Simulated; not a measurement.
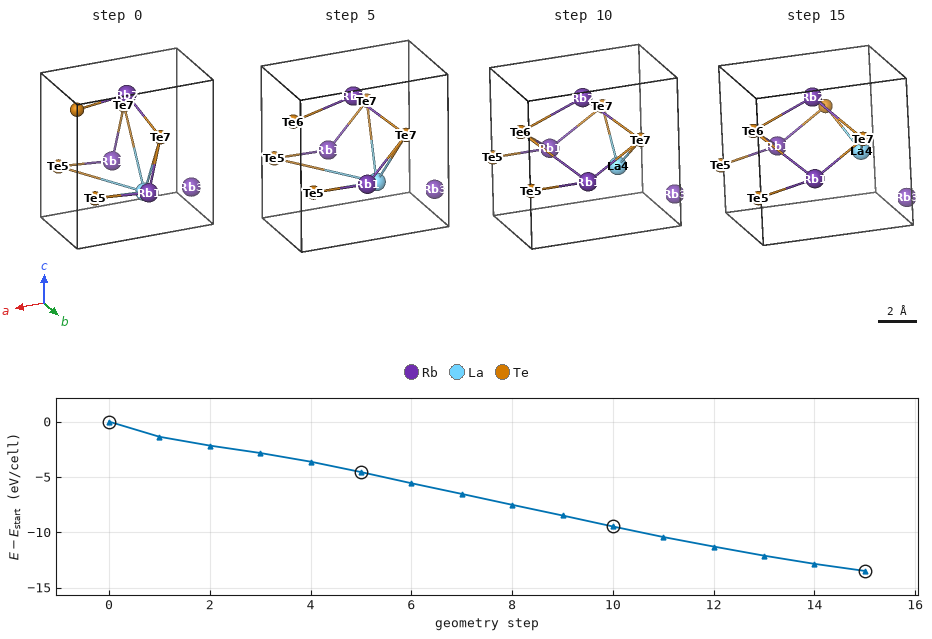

Frames of a relaxation of solid Rb$_{3}$LaTe$_{3}$ (built on the Zn3PBr3-6 type type), marked on the history of the run. The picture is a ball-and-stick view of the cell of the calculation, seen from a free direction.

These are results of an electronic-structure code, DFT, PBEsol, plane waves, PAW, not measurements. Set-up: plane-wave cutoff 420 eV; k-point mesh 4 × 4 × 4; occupations fermi dirac; smearing width 0.03 eV; no spin polarisation; cell and atoms relaxed; force threshold 0.01 eV/Å; at most 120 steps.

Question: What happens along the run?

Answer: The run was cut off at its time limit before the relaxation converged, so the last structure is only a point on the way. The atom that moves furthest relative to the cell is La4 (2.45 Å along [−2 0 3]). By element the largest moves are La 2.45 Å, Rb 1.73 Å, Te 1.52 Å. Cell: a 7.875 → 8.686 Å (+10.3 %), b 4.783 → 4.909 Å (+2.6 %), c 8.277 → 8.506 Å (+2.8 %), β 90.6° → 85.2°. Volume +16.0 %. Some distances before and after: La4–Te6 4.866 → 8.592 Å, La4–Te6 (another image) 6.752 → 3.080 Å, Rb2–La4 2.715 → 5.496 Å, La4–Te5 4.752 → 7.476 Å. New bonds form, among them: La4–Te6 (6.75 → 3.08 Å), Rb1–Te6 (5.87 → 4.14 Å). Among the angles between lasting bonds that change: Te5–Rb1–Te7 98.6° → 156.6°, Rb1–Te7–Rb2 118.4° → 80.7°, Rb2–Te6–Rb3 107.9° → 71.6°. The space group stays Pm (No. 6). The energy falls by 13.496 eV per cell of the calculation in 15 geometry steps. Largest force component: 1.7 eV/Å at the start, 1.1 eV/Å at the end. Pressure: 5.46 GPa at the start and 0.60 GPa at the end. Cost: 5.7 min on 4 threads of Arm Neoverse V1 (shared host), peak memory 0.98 GiB. From step 0 to 5: Te6 moves most (0.96 Å), volume +22.5 %, energy −4.558 eV per cell of the calculation. From step 5 to 10: La4 moves most (1.00 Å), volume −3.3 %, energy −4.919 eV per cell of the calculation. From step 10 to 15: La4 moves most (0.99 Å), volume −2.1 %, energy −4.019 eV per cell of the calculation.
